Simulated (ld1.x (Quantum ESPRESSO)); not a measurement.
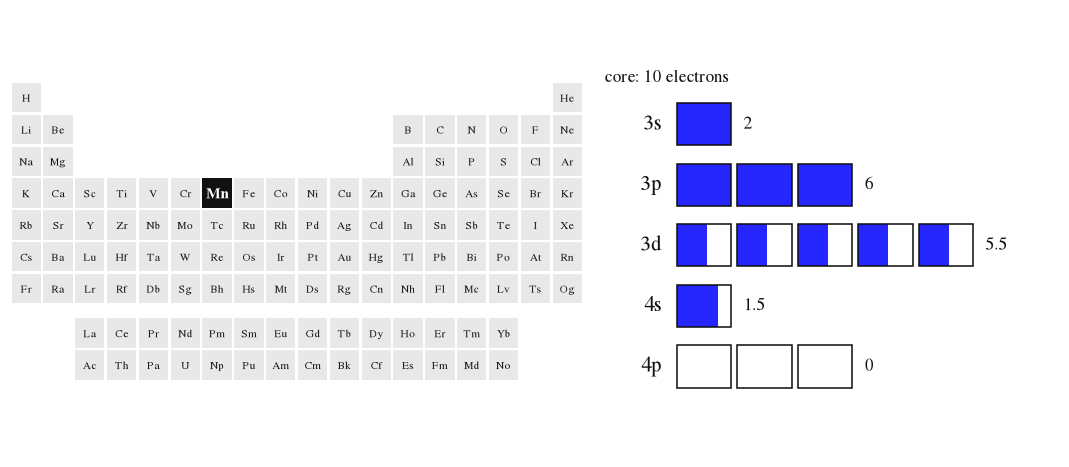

Figure 1. Left, the place of manganese in the periodic table; right, the valence shells of the reference configuration: a box for each of the 2l + 1 orbitals, shaded by the share of the shell that is filled, with the electron count at the right. The shells are those of the unaltered input.

Mn: pseudopotential generation

Manganese (Mn, Z = 25), core [Ne], reference valence 3s2 3p6 3d5.5 4s1.5 4p0, valence charge 15. (This line and the method describe the unaltered input from which the odd one was made.) Level asked for: ultrasoft potential, PBEsol, scalar-relativistic, made with ld1.x (Quantum ESPRESSO) 7.5.

## Input
```
 &input
   title='Mn', zed=27., rel=1, dft='PBESOL', iswitch=3,
   config='[Ar] 3d5.5 4s1.5 4p0',
   nld=3, rlderiv=1.90, eminld=-8.0, emaxld=5.0, deld=0.04
 /
 &inputp
   pseudotype=3, tm=.true., lloc=-1, rcloc=1.55,
   nlcc=.false.,
   file_pseudopw='Mn.UPF', file_wfcaegen='ae.wfc', file_wfcncgen='nc.wfc', file_beta='beta', file_chi='chi', file_wfcusgen='us.wfc'
 /
6
3S  1  0   2.00   0.00  1.15  1.35  0.0
4S  2  0   1.50   0.00  1.15  1.35  0.0
3P  2  1   6.00   0.00  1.65  1.75  0.0
4P  3  1   0.00   0.00  1.65  1.75  0.0
3D  3  2   5.50   0.00  1.55  1.70  0.0
3D  3  2   0.00   2.20  1.55  1.70  0.0
 &test
   configts(1)='3s2 3p6 3d5.5 4s1.5 4p0'
 /
```

Run as:
```bash
ld1.x < Mn.in > Mn.out
```

## Output
```
     Program LD1 v.7.5
     --------------------------- All-electron run ----------------------------

     Mn
     scalar relativistic calculation

     atomic number is 27.00
     dft =PBESOL   lsd =0 sic =0 latt =0  beta=0.20 tr2=1.0E-14
     Exchange-correlation= PBESOL
                           (   1   4  10   8   0   0   0)
     mesh =1193 r(mesh) =  99.89935 a.u. xmin = -7.00 dx = 0.01250
     1 Ry =  13.60569312 eV, c = 137.03599908

     n l     nl                  e(Ry)          e(Ha)          e(eV)
     1 0     1S 1( 2.00)      -559.8205      -279.9102     -7616.7459
     2 0     2S 1( 2.00)       -68.3715       -34.1857      -930.2410
     2 1     2P 1( 6.00)       -58.9116       -29.4558      -801.5331
     3 0     3S 1( 2.00)        -9.7390        -4.8695      -132.5063
     3 1     3P 1( 6.00)        -7.0239        -3.5120       -95.5655
     3 2     3D 1( 5.50)        -2.7184        -1.3592       -36.9853
     4 0     4S 1( 1.50)        -1.7856        -0.8928       -24.2941
     4 1     4P 1( 0.00)        -1.2680        -0.6340       -17.2524

     final scf error:  9.1E-15 reached in  19 iterations

     Etot =   -2780.883943 Ry,   -1390.441971 Ha,  -37835.853534 eV

     Ekin =    2816.673141 Ry,    1408.336570 Ha,   38322.790383 eV
     Encl =   -6610.524009 Ry,   -3305.262005 Ha,  -89940.761050 eV
     Eh   =    1127.130968 Ry,     563.565484 Ha,   15335.398063 eV
     Exc  =    -114.164043 Ry,     -57.082021 Ha,   -1553.280930 eV

     normalization and overlap integrals

     s(1S/1S) =  1.000000  <r> =   0.0562  <r2> =    0.0043  r(max) =   0.0366
     s(2S/2S) =  1.000000  <r> =   0.2557  <r2> =    0.0772  r(max) =   0.2131
     s(2P/2P) =  1.000000  <r> =   0.2251  <r2> =    0.0622  r(max) =   0.1723
     s(3S/3S) =  1.000000  <r> =   0.7660  <r2> =    0.6763  r(max) =   0.6648
     s(3P/3P) =  1.000000  <r> =   0.8015  <r2> =    0.7550  r(max) =   0.6731
     s(3D/3D) =  1.000000  <r> =   0.9303  <r2> =    1.0968  r(max) =   0.6483
     s(4S/4S) =  1.000000  <r> =   2.2707  <r2> =    5.8403  r(max) =   1.9970
     s(4P/4P) =  1.000000  <r> =   2.6719  <r2> =    8.1289  r(max) =   2.3202

     ------------------------ End of All-electron run ------------------------

     --------------------- Generating US pseudopotential ---------------------

      Generating local potential from pseudized AE potential:
      Matching radius rcloc =   1.5500

      Local pseudo, rcloc= 1.536 Estimated cut-off energy=     9.91 Ry

      Wfc   3S  rcut= 1.138  Using Troullier-Martins method
      Wfc-us  3S rcutus= 1.355  Estimated cut-off energy=    30.03 Ry

      Wfc   4S  rcut= 1.138  Using Troullier-Martins method
      Wfc-us  4S rcutus= 1.355  Estimated cut-off energy=    62.13 Ry

      Wfc   3P  rcut= 1.656  Using Troullier-Martins method
      Wfc-us  3P rcutus= 1.740  Estimated cut-off energy=    29.18 Ry

      Wfc   4P  rcut= 1.656  Using Troullier-Martins method
      Wfc-us  4P rcutus= 1.740  Estimated cut-off energy=    22.90 Ry

      Wfc   3D  rcut= 1.536  Using Troullier-Martins method
      Wfc-us  3D rcutus= 1.698  Estimated cut-off energy=    41.35 Ry

      Wfc   3D  rcut= 1.536  Using Troullier-Martins method
      Wfc-us  3D rcutus= 1.698  Estimated cut-off energy=    37.52 Ry

     ------------------- End of pseudopotential generation -------------------

     --------------------------- All-electron run ----------------------------

     Mn
     scalar relativistic calculation

     atomic number is 27.00
     dft =PBESOL   lsd =0 sic =0 latt =0  beta=0.20 tr2=1.0E-14
     Exchange-correlation= PBESOL
                           (   1   4  10   8   0   0   0)
     mesh =1193 r(mesh) =  99.89935 a.u. xmin = -7.00 dx = 0.01250
     1 Ry =  13.60569312 eV, c = 137.03599908

     n l     nl                  e(Ry)          e(Ha)          e(eV)
     1 0     1S 1( 2.00)      -559.8205      -279.9102     -7616.7459
     2 0     2S 1( 2.00)       -68.3715       -34.1857      -930.2410
     2 1     2P 1( 6.00)       -58.9116       -29.4558      -801.5331
     3 0     3S 1( 2.00)        -9.7390        -4.8695      -132.5063
     3 1     3P 1( 6.00)        -7.0239        -3.5120       -95.5655
     3 2     3D 1( 5.50)        -2.7184        -1.3592       -36.9853
     4 0     4S 1( 1.50)        -1.7856        -0.8928       -24.2941
     4 1     4P 1( 0.00)        -1.2680        -0.6340       -17.2524

     final scf error:  9.1E-15 reached in  19 iterations

     Etot =   -2780.883943 Ry,   -1390.441971 Ha,  -37835.853534 eV

     Ekin =    2816.673141 Ry,    1408.336570 Ha,   38322.790383 eV
     Encl =   -6610.524009 Ry,   -3305.262005 Ha,  -89940.761050 eV
     Eh   =    1127.130968 Ry,     563.565484 Ha,   15335.398063 eV
     Exc  =    -114.164043 Ry,     -57.082021 Ha,   -1553.280930 eV

     normalization and overlap integrals

     s(1S/1S) =  1.000000  <r> =   0.0562  <r2> =    0.0043  r(max) =   0.0366
     s(2S/2S) =  1.000000  <r> =   0.2557  <r2> =    0.0772  r(max) =   0.2131
     s(2P/2P) =  1.000000  <r> =   0.2251  <r2> =    0.0622  r(max) =   0.1723
     s(3S/3S) =  1.000000  <r> =   0.7660  <r2> =    0.6763  r(max) =   0.6648
     s(3P/3P) =  1.000000  <r> =   0.8015  <r2> =    0.7550  r(max) =   0.6731
     s(3D/3D) =  1.000000  <r> =   0.9303  <r2> =    1.0968  r(max) =   0.6483
     s(4S/4S) =  1.000000  <r> =   2.2707  <r2> =    5.8403  r(max) =   1.9970
     s(4P/4P) =  1.000000  <r> =   2.6719  <r2> =    8.1289  r(max) =   2.3202

     ------------------------ End of All-electron run ------------------------

     Computing logarithmic derivative in   1.91158

       Warning: n=2, l=1 expected 0 nodes, found 1
       Setting wfc to zero for this iteration
       (This warning will only be printed once per wavefunction)

       Zero norm: self consistency problem; state:  2 (l=  1, j=0.0)

       Warning: n=3, l=2 expected 0 nodes, found 1
       Setting wfc to zero for this iteration
       (This warning will only be printed once per wavefunction)

       Zero norm: self consistency problem; state:  3 (l=  2, j=0.0)

       Warning: n=1, l=0 expected 0 nodes, found 1
       Setting wfc to zero for this iteration
       (This warning will only be printed once per wavefunction)

       Zero norm: self consistency problem; state:  1 (l=  0, j=0.0)
       Zero norm: self consistency problem; state:  2 (l=  1, j=0.0)
       Zero norm: self consistency problem; state:  3 (l=  2, j=0.0)

 %%%%%%%%%%%%%%%%%%%%%%%%%%%%%%%%%%%%%%%%%%%%%%%%%%%%%%%%%%%%%%%%%%%%%%%%%%%%%%
     Error in routine chargeps (1):
     negative rho
 %%%%%%%%%%%%%%%%%%%%%%%%%%%%%%%%%%%%%%%%%%%%%%%%%%%%%%%%%%%%%%%%%%%%%%%%%%%%%%

     stopping ...
```

## What the run reported

- outcome: ended with an error
- hardware: 1 CPU thread, shared host
- wall time: 0.83 s

## What went wrong

The input is odd on purpose: nuclear charge changed by +2 with the same configuration. The generator stopped with the message “chargeps: negative rho”. In words: the spherical valence density built from the smooth waves and the augmentation charge turned negative at some radius.
